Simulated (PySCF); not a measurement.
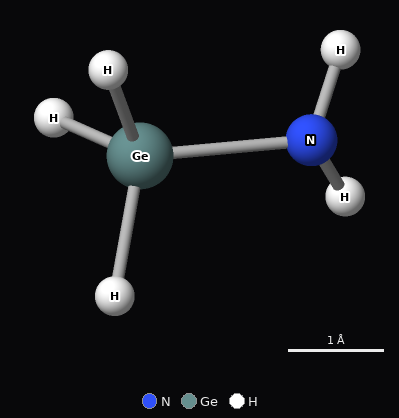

*The structure as given in the input (ball-and-stick view, seen at a tilt). Sticks mark near contacts.*

Bond lengths as drawn: Ge–H 1.54 to 1.55 Å, Ge–N 1.84 Å and H–N 1.02 Å.

## GeNH5: core-level calculation

System: GeNH5, SMILES [NH2][GeH3].
Method: delta-SCF UKS SCAN, def2-TZVP on the ionised atom, pcseg-1 elsewhere, spin-free X2C (PySCF 2.14.0).

### Input
```
{"job": {"kind": "xps", "basis": "def2-TZVP"}, "charge": 0, "multiplicity": 1}
N      0.932905    -0.168766     0.278823
Ge    -0.879281     0.018389     0.039357
H      1.496292     0.433560    -0.315665
H      1.273760    -1.121147     0.178125
H     -1.566253    -0.890404     1.073139
H     -1.214559     1.496162     0.305289
H     -1.398608    -0.359955    -1.371686
```

The first line tells a small driver script what to run in PySCF; the rest is the geometry in Å.

Run as:
```bash
OMP_NUM_THREADS=1 python <driver script> task.json out
```

### What the program printed
```
ground state, core basis on atom 0 (N), 83 functions
  cycle   1  E = -2151.68264936  |g| = 4.73e-01
  cycle   2  E = -2151.55940004  |g| = 8.65e-01
  cycle   3  E = -2151.72992638  |g| = 6.27e-02
  cycle   4  E = -2151.73112249  |g| = 1.12e-02
  cycle   5  E = -2151.73115264  |g| = 3.43e-03
  cycle   6  E = -2151.73115950  |g| = 1.25e-03
  cycle   7  E = -2151.73115800  |g| = 9.31e-05
  E(ground) = -2151.86232362 Eh
hole in N 1s of atom 0
  cycle   1  E = -2136.16215202  |g| = 1.80e+00
  cycle   2  E = -2135.66798596  |g| = 1.79e+00
  cycle   3  E = -2136.78081785  |g| = 4.07e-01
  cycle   4  E = -2136.83994803  |g| = 4.67e-02
  cycle   5  E = -2136.84101924  |g| = 1.14e-02
  cycle   6  E = -2136.84109884  |g| = 3.58e-03
  cycle   7  E = -2136.84110898  |g| = 1.11e-03
  cycle   8  E = -2136.84110973  |g| = 3.65e-04
  E(ion) = -2136.97156263 Eh   <S^2> = 0.7642   hole on atom = 1.000   binding energy = 405.198 eV
```

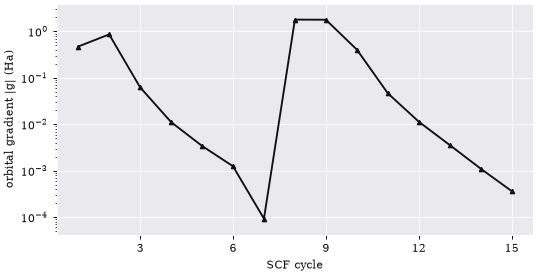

*Convergence of the self-consistent field: orbital gradient |g| against the SCF cycle.*

All cycles printed in the log are drawn one after another.

### Results in brief

| quantity | value |
| --- | --- |
| outcome | converged |
| hardware | 1 CPU thread, shared host |
| wall time | 1.9 s |
| peak memory | 0.34 GiB |

Hardware used: one thread of Arm Neoverse V1. The machine was shared with other jobs.
